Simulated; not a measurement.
**AsBH$_{4}$O$_{2}$···H$_{2}$O: density, localisation and related maps**

Input

```
crystal:
  periodic: [false, false, false]
  atoms:
    - {symbol: B, position_ang: [0.343640, -0.525966, -0.748112]}
    - {symbol: O, position_ang: [0.367175, 1.764244, 2.053223]}
    - {symbol: O, position_ang: [0.807716, 0.750870, -0.619463]}
    - {symbol: O, position_ang: [0.779169, -1.242644, -1.819331]}
    - {symbol: H, position_ang: [-0.398361, 2.338960, 1.996133]}
    - {symbol: As, position_ang: [-0.844394, -1.289947, 0.743024]}
    - {symbol: H, position_ang: [0.616739, 1.586830, 1.137491]}
    - {symbol: H, position_ang: [1.413612, 0.993008, -1.329061]}
    - {symbol: H, position_ang: [0.407053, -2.123710, -1.884493]}
    - {symbol: H, position_ang: [-1.670450, -2.120210, -0.236408]}
    - {symbol: H, position_ang: [-1.822100, -0.131337, 0.707097]}
basis:
  gaussian: {orbitals: def2-TZVPP}
hamiltonian: {xc: pbe0, dispersion: d4}
output: {orbitals: {seedname: orbitals}}
```

Launched as:

```sh
dft run in.yaml --threads 8 --pin off --events-out ev --progress --plain --max-ram 19148MiB
```

The product side of a reaction path; geometry: PBE0-D4/def2-TZVP.

All numbers below come from RKS PBE0-D4/def2-TZVPP.

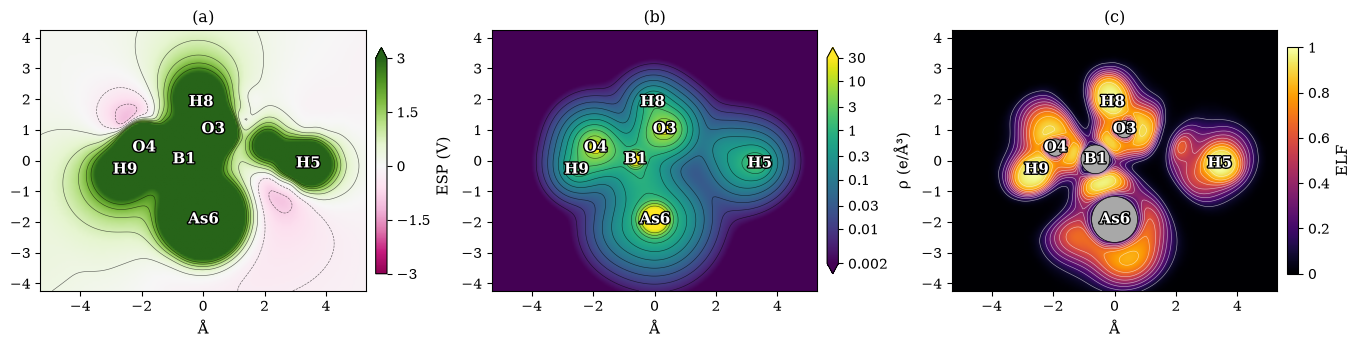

Figure 1. (a) electrostatic potential; (b) electron density; (c) electron localisation function on the plane of atoms O4, B1 and As6. Grey discs cover the atomic cores in the ELF map.

> Describe what can be read from this map.

Atoms in the plane: B, O, H and As. B–O (1.36 Å): the density is about 2.1 e/Å³ at the midpoint; the ELF peaks at about 0.90 between the atoms: a polar covalent bond. B–As (2.05 Å): ρ is about 0.84 e/Å³ halfway; the ELF peaks at about 0.95 between the atoms (localised, covalent bonding). O–H (0.96 Å): ρ at the midpoint is about 3.9 e/Å³; the ELF climbs to about 1 towards the hydrogen, as it does in any bond to H: a covalent bond by its length. The ELF also peaks beside As6 and O4, away from the bonds: lone-pair regions. Outside the dense part of the complex the potential is most negative (−1.1 V) near O4.

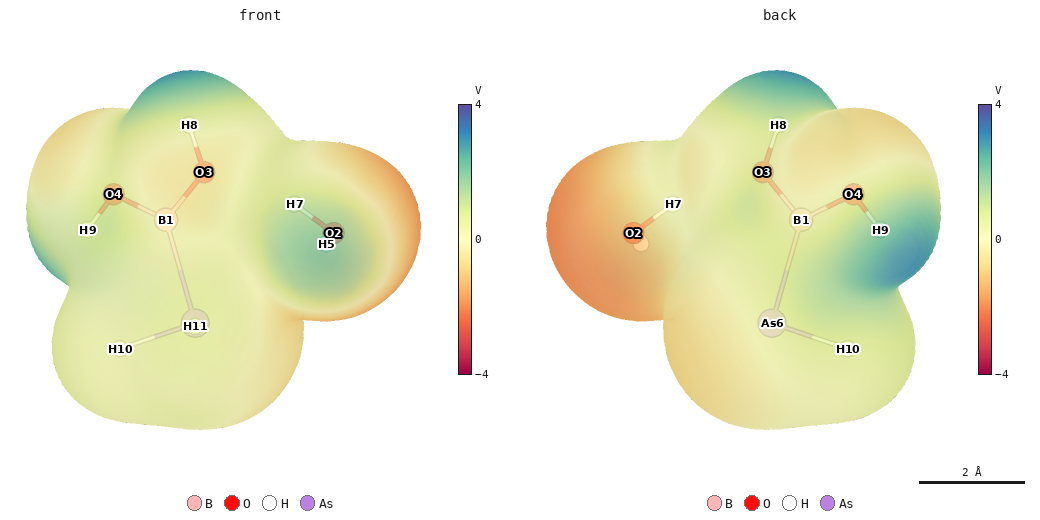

Figure 2. The electrostatic potential painted on the density surface at 0.002 e/bohr³, seen from the front and from behind; the colour scale runs from red (negative) to blue (positive).

> Where is the surface potential most negative and most positive?

The most negative region (about −2.0 V) lies over O2, the most positive (about +3.0 V) over H9. O2 is a likely acceptor of a hydrogen bond.

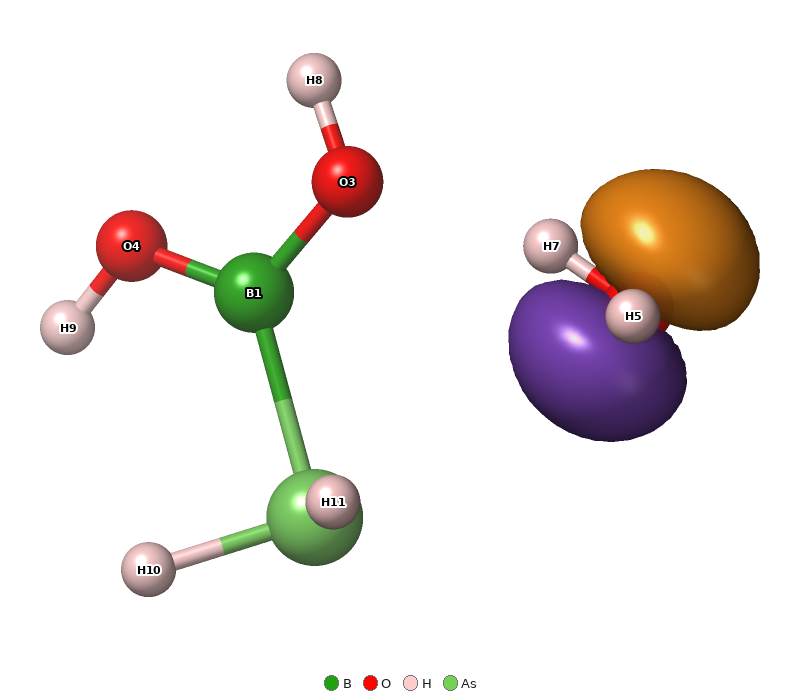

Figure 3. The HOMO−1 at ±0.2 Å⁻³ᐟ² (orange and purple are the two phases), seen at a tilt.

> What is the character of this orbital?

By Hirshfeld shares it lies mainly on O2 (about 85 %); largely a lone pair of O2. Its energy is −8.39 eV.

Timing: the PBE0-D4/def2-TZVPP run behind this (11 atoms in its input) took 2.1 s of wall time on 8 threads of Arm Neoverse V1. The host was shared with other jobs. The program was a development build.
